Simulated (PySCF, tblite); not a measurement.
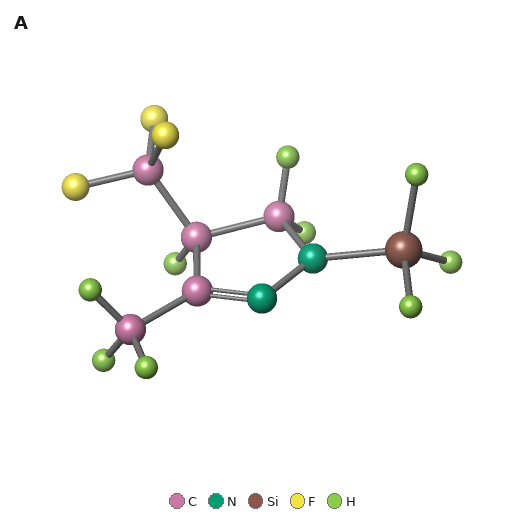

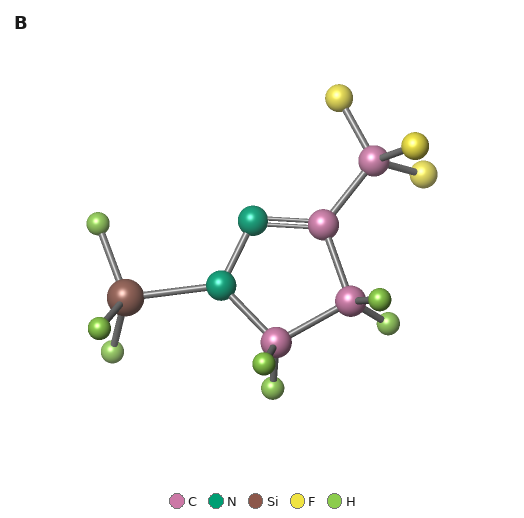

Two related species, optimised with GFN2-xTB; properties computed with PySCF 2.14.0. Both: charge 0, singlet.

> What are A and B?

A is C5H9F3N2Si (CC1=NN([SiH3])C[C@@H]1C(F)(F)F), B is C4H7F3N2Si (FC(F)(F)C1=NN([SiH3])CC1).

Compare them. With PBE0/pcSseg-1: dipole moment (D), HOMO–LUMO gap (eV), HOMO energy (Kohn–Sham orbital) (eV), shielding of Si (ppm), Hirshfeld charge of Si (e), IAO charge of Si (e). With GFN2-xTB: mean Si–H length (Å), mean Si–N length (Å).

| quantity | A | B |
| --- | --- | --- |
| dipole moment (D) | 1.80 | 4.23 |
| HOMO–LUMO gap (eV) | 6.29 | 6.10 |
| HOMO energy (Kohn–Sham orbital) (eV) | −6.15 | −6.54 |
| shielding of Si (ppm) | 402.8 | 398.6 |
| Hirshfeld charge of Si (e) | 0.36 | 0.37 |
| IAO charge of Si (e) | 0.76 | 0.76 |
| mean Si–H length (Å) | 1.462 | 1.461 |
| mean Si–N length (Å) | 1.733 | 1.741 |

Each is one conformer, and GFN2-xTB frequency runs at these geometries show minima.

The geometry is semi-empirical. Around Si such bond lengths and angles can be off by a tenth of an ångström or more and by several degrees, and values that hang on the shape move with them.

Run times: of two of the runs behind this (PBE0/pcSseg-1 NMR shielding; inputs of 17 to 20 atoms), the shorter took 47 s of wall time and the longer 73 s, on one thread (processor not recorded).
